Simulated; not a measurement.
# GaSb: single-point calculation

System: GaSb (Pm-3m, 2 atoms in the cell).
Method: DFT, hse6, plane waves, PAW.

The structure was built on a prototype by a generator. The geometry comes from this level: r2SCAN.

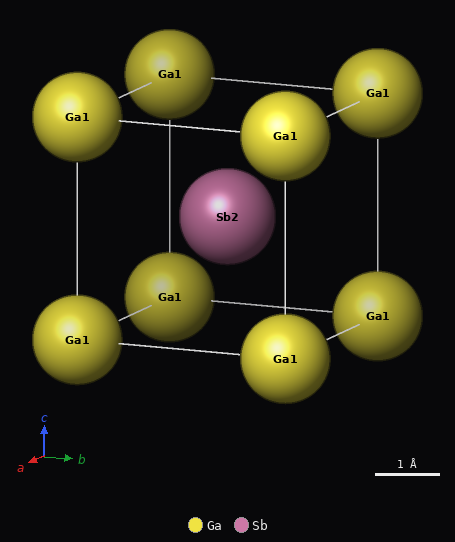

The input geometry (spheres-only view of the cell of the calculation, seen slightly off an axis; atoms are numbered from 1 in the order of the input).

**What the run reported**

| quantity | value |
| --- | --- |
| outcome | refused by the program |
| space group (tolerance 0.01 Å) | Pm-3m (221) |
| hardware | 4 threads of Arm Neoverse V1, 24 GiB of memory available, shared host |

**Diagnosis**

Some settings of this run were drawn to be unusual or wrong. The program refused the input: “YAML parse error: error: line 12 column 7: hamiltonian.xc: unknown variant `hse6`, expected one of `lda`, `lda-pw`, `pw92`, `pbe`, `pbesol`, `rpbe`, `revpbe`, `blyp`, `pbe0`, `revpbe0`, `b3lyp`, `b3lyp5`, `hse06`, `wpbeh`, `hiss`, `lc_wpbe`, `cam_b3lyp`, `hf`, `r2scan`, `r2scanh`, `r2scan0`, `r2scan50` --> …”

**Input**
```yaml
crystal:
  lattice:
    - [3.5818184809, 0.0, 0.0]
    - [0.0, 3.5818184809, 0.0]
    - [0.0, 0.0, 3.5818184809]
  atoms:
    - { symbol: Ga, position: [0.0, 0.0, 0.0] }
    - { symbol: Sb, position: [0.5, 0.5, 0.5] }
kpoints:
  mp_grid: { grid: [6, 6, 6] }
hamiltonian:
  xc: hse6
scf:
  occupations: { method: fermi_dirac, width: 0.02 }
  n_extra_bands: 4
output:
  forces: true
  stress: true
  eigenvalues: true
```

Command:
```bash
dft run input.yaml --threads 4 --pin off --max-ram 3686MiB --backend cpu --events-out ev --progress --plain --runs-dir out
```

**Log**
```
Error: YAML parse error: error: line 12 column 7: hamiltonian.xc: unknown variant `hse6`, expected one of `lda`, `lda-pw`, `pw92`, `pbe`, `pbesol`, `rpbe`, `revpbe`, `blyp`, `pbe0`, `revpbe0`, `b3lyp`, `b3lyp5`, `hse06`, `wpbeh`, `hiss`, `lc_wpbe`, `cam_b3lyp`, `hf`, `r2scan`, `r2scanh`, `r2scan0`, `r2scan50`
  --> <input>:12:7
   |
10 |   mp_grid: { grid: [6, 6, 6] }
11 | hamiltonian:
12 |   xc: hse6
   |       ^ hamiltonian.xc: unknown variant `hse6`, expected one of `lda`, `lda-pw`, `pw92`, `pbe`, `pbesol`, `rpbe`, `revpbe`, `blyp`, `pbe0`, `revpbe0`, `b3lyp`, `b3lyp5`, `hse06`, `wpbeh`, `hiss`, `lc_wpbe`, `cam_b3lyp`, `hf`, `r2scan`, `r2scanh`, `r2scan0`, `r2scan50`
13 | scf:
14 |   occupations: { method: fermi_dirac, width: 0.02 }
   |
```

The run behind this (2 atoms in its input) lasted 0.02 s of wall time on 4 threads of Arm Neoverse V1. The machine was shared, and the program was a development build.
